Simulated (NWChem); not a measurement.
# Single-point calculation of BH2F (part 1 of 2)

- system: BH2F, SMILES BF
- method: CCSD(T)/cc-pVTZ, RHF (NWChem 7.3.0)

The geometry comes from this level: PBE0-D4/def2-TZVP.

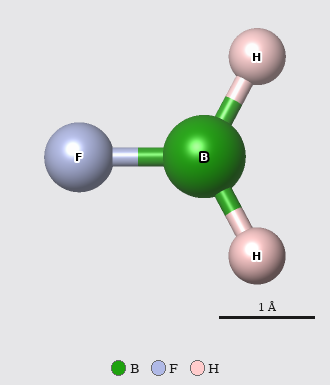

**Figure 1.** The structure as given in the input (ball-and-stick view, seen on its broad side). Bond lengths as drawn: B–F 1.32 Å and B–H 1.20 Å.

## Input file
```
START m1
TITLE "BFH2 ccsd(t)"
memory stack 880 mb heap 220 mb global 1100 mb

GEOMETRY noautosym nocenter noautoz
 load m1.xyz
END

BASIS "ao basis" spherical bse
 * library cc-pVTZ
END

SCF
 thresh 1e-08
 maxiter 80
END

CCSD
 freeze core 2
 maxiter 60
END

TASK ccsd(t) energy
```

## File m1.xyz
```
4
BFH2 ccsd(t)
B     -0.027300    -0.004000    -0.030800
F      1.061200    -0.296700     0.649900
H     -1.012500    -0.649100     0.186200
H      0.034200     0.889600    -0.825600
```

Hardware: 1 thread of Intel Xeon (Sapphire Rapids), 32 GiB of memory available, shared host.

Run as:
```bash
nwchem m1.nw > m1.out
```

## Log
```
Northwest Computational Chemistry Package (NWChem) 7.3.0
             --------------------------------------------------------

           Job information
           ---------------

    nwchem branch   = 7.3.0
    use scalapack   = T
    input           = m1.nw
    prefix          = m1.
    data base       = ./m1.db
    status          = startup
    nproc           =        1

           Memory information
           ------------------

    heap     =     28835838 doubles =      220.0 Mbytes
    stack    =    115343355 doubles =      880.0 Mbytes
    global   =    144179200 doubles =     1100.0 Mbytes (distinct from heap & stack)
    total    =    288358393 doubles =     2200.0 Mbytes
    verify   = yes
    hardfail = no

           Directory information
           ---------------------

  0 permanent = .
  0 scratch   = .

                                NWChem Input Module
                                -------------------

                                   BFH2 ccsd(t)
                                   ------------

 Scaling coordinates for geometry "geometry" by  1.889725989
 (inverse scale =  0.529177249)

                             Geometry "geometry" -> ""
                             -------------------------

 Output coordinates in angstroms (scale by  1.889725989 to convert to a.u.)

  No.       Tag          Charge          X              Y              Z
 ---- ---------------- ---------- -------------- -------------- --------------
    1 B                    5.0000    -0.02730000    -0.00400000    -0.03080000
    2 F                    9.0000     1.06120000    -0.29670000     0.64990000
    3 H                    1.0000    -1.01250000    -0.64910000     0.18620000
    4 H                    1.0000     0.03420000     0.88960000    -0.82560000

      Atomic Mass
      -----------

      B                 11.009310
      F                 18.998400
      H                  1.007825

 Effective nuclear repulsion energy (a.u.)      27.1757604366

            Nuclear Dipole moment (a.u.)
            ----------------------------
        X                 Y               Z
 ---------------- ---------------- ----------------
    15.9417284397    -4.6294507268     9.5538876805

            XYZ format geometry
            -------------------
     4
 geometry
 B                    -0.02730000    -0.00400000    -0.03080000
 F                     1.06120000    -0.29670000     0.64990000
 H                    -1.01250000    -0.64910000     0.18620000
 H                     0.03420000     0.88960000    -0.82560000

 ==============================================================================
                                internuclear distances
 ------------------------------------------------------------------------------
       center one      |      center two      | atomic units |  angstroms
 ------------------------------------------------------------------------------
    2 F                |   1 B                |     2.48832  |     1.31676
    3 H                |   1 B                |     2.26283  |     1.19744
    4 H                |   1 B                |     2.26295  |     1.19750
 ------------------------------------------------------------------------------
                         number of included internuclear distances:          3
 ==============================================================================

 ==============================================================================
                                 internuclear angles
 ------------------------------------------------------------------------------
        center 1       |       center 2       |       center 3       |  degrees
 ------------------------------------------------------------------------------
    2 F                |   1 B                |   3 H                |   117.82
    2 F                |   1 B                |   4 H                |   117.81
    3 H                |   1 B                |   4 H                |   124.37
 ------------------------------------------------------------------------------
                            number of included internuclear angles:          3
 ==============================================================================

 Summary of "ao basis" -> "" (spherical)
 ------------------------------------------------------------------------------
       Tag                 Description            Shells   Functions and Types
 ---------------- ------------------------------  ------  ---------------------
 *                          cc-pVTZ                   on all atoms

                      Basis "ao basis" -> "ao basis" (spherical)
                      -----
  [basis functions not shown]

 Summary of "ao basis" -> "ao basis" (spherical)
 ------------------------------------------------------------------------------
       Tag                 Description            Shells   Functions and Types
 ---------------- ------------------------------  ------  ---------------------
 B                          cc-pVTZ                 10       30   4s3p2d1f
 F                          cc-pVTZ                 10       30   4s3p2d1f
 H                          cc-pVTZ                  6       14   3s2p1d

                                 NWChem SCF Module
                                 -----------------

                                   BFH2 ccsd(t)

  ao basis        = "ao basis"
  functions       =    88
  atoms           =     4
  closed shells   =     8
  open shells     =     0
  charge          =   0.00
  wavefunction    = RHF
  input vectors   = atomic
  output vectors  = ./m1.movecs
  use symmetry    = F
  symmetry adapt  = F

 Summary of "ao basis" -> "ao basis" (spherical)
 ------------------------------------------------------------------------------
       Tag                 Description            Shells   Functions and Types
 ---------------- ------------------------------  ------  ---------------------
 B                          cc-pVTZ                 10       30   4s3p2d1f
 F                          cc-pVTZ                 10       30   4s3p2d1f
 H                          cc-pVTZ                  6       14   3s2p1d

 Forming initial guess at       0.0s

      Superposition of Atomic Density Guess
      -------------------------------------

 Sum of atomic energies:        -124.94601040

      Non-variational initial energy
      ------------------------------

 Total energy =    -125.375442
 1-e energy   =    -225.958960
 2-e energy   =      73.407758
 HOMO         =      -0.379312
 LUMO         =      -0.000278

 Starting SCF solution at       0.2s

 ----------------------------------------------
         Quadratically convergent ROHF

 Convergence threshold     :          1.000E-08
 Maximum no. of iterations :           80
 Final Fock-matrix accuracy:          1.000E-10
 ----------------------------------------------

              iter       energy          gnorm     gmax       time
             ----- ------------------- --------- --------- --------
                 1     -125.3384273885  7.54D-01  2.09D-01      0.7
                 2     -125.3692390172  2.53D-01  6.44D-02      1.7
                 3     -125.3734151371  1.05D-02  2.93D-03      3.1
                 4     -125.3734258254  5.09D-05  1.87D-05      5.3
                 5     -125.3734258256  2.17D-09  6.38D-10      9.0

       Final RHF  results
       ------------------

         Total SCF energy =   -125.373425825614
      One-electron energy =   -227.328301060947
      Two-electron energy =     74.779114798746
 Nuclear repulsion energy =     27.175760436587

        Time for solution =      8.8s

             Final eigenvalues
             -----------------

              1
    1  -26.3079
    2   -7.6657
    3   -1.6206
    4   -0.7938
    5   -0.7064
    6   -0.6753
    7   -0.6280
    8   -0.4873
    9    0.0873
   10    0.1824
   11    0.2203
   12    0.2375
   13    0.2871
   14    0.2884
   15    0.3336
   16    0.4918
   17    0.5053
   18    0.5620

                       ROHF Final Molecular Orbital Analysis
                       -------------------------------------

 Vector    2  Occ=2.000000D+00  E=-7.665727D+00
              MO Center= -2.7D-02, -4.1D-03, -3.1D-02, r^2= 4.0D-02
   Bfn.  Coefficient  Atom+Function         Bfn.  Coefficient  Atom+Function
  ----- ------------  ---------------      ----- ------------  ---------------
     1      0.979520  1 B  s

 Vector    3  Occ=2.000000D+00  E=-1.620648D+00
              MO Center=  9.7D-01, -2.7D-01,  5.9D-01, r^2= 3.7D-01
   Bfn.  Coefficient  Atom+Function         Bfn.  Coefficient  Atom+Function
  ----- ------------  ---------------      ----- ------------  ---------------
    33      0.550427  2 F  s                 34      0.311673  2 F  s
    32      0.155386  2 F  s

 Vector    4  Occ=2.000000D+00  E=-7.938370D-01
              MO Center=  8.3D-01, -2.4D-01,  5.1D-01, r^2= 9.7D-01
   Bfn.  Coefficient  Atom+Function         Bfn.  Coefficient  Atom+Function
  ----- ------------  ---------------      ----- ------------  ---------------
     3      0.318615  1 B  s                 38     -0.312355  2 F  px
    35     -0.252472  2 F  px                40     -0.195338  2 F  pz
    41     -0.187028  2 F  px                34     -0.166730  2 F  s
    37     -0.157889  2 F  pz

 Vector    5  Occ=2.000000D+00  E=-7.063833D-01
              MO Center=  8.6D-01, -2.4D-01,  5.3D-01, r^2= 8.3D-01
   Bfn.  Coefficient  Atom+Function         Bfn.  Coefficient  Atom+Function
  ----- ------------  ---------------      ----- ------------  ---------------
    39      0.310733  2 F  py                36      0.250249  2 F  py
    42      0.212563  2 F  py                38      0.211340  2 F  px
    40     -0.204342  2 F  pz                35      0.170202  2 F  px
    37     -0.164567  2 F  pz

 Vector    6  Occ=2.000000D+00  E=-6.752511D-01
              MO Center=  9.9D-01, -2.8D-01,  6.1D-01, r^2= 5.5D-01
   Bfn.  Coefficient  Atom+Function         Bfn.  Coefficient  Atom+Function
  ----- ------------  ---------------      ----- ------------  ---------------
    40      0.321255  2 F  pz                39      0.294112  2 F  py
    37      0.257175  2 F  pz                36      0.235446  2 F  py
    43      0.225357  2 F  pz                42      0.206316  2 F  py

 Vector    7  Occ=2.000000D+00  E=-6.280155D-01
              MO Center= -2.2D-01,  4.9D-02, -1.5D-01, r^2= 1.6D+00
   Bfn.  Coefficient  Atom+Function         Bfn.  Coefficient  Atom+Function
  ----- ------------  ---------------      ----- ------------  ---------------
     3      0.272251  1 B  s                 62      0.174860  3 H  s
    76      0.174807  4 H  s                 38      0.164567  2 F  px
```

Time and hardware: the NWChem run behind this (4 atoms in its input) took 71 s of wall time on one thread of Intel Xeon Platinum 8488C (Sapphire Rapids). The machine was shared with other jobs, which can slow a run.
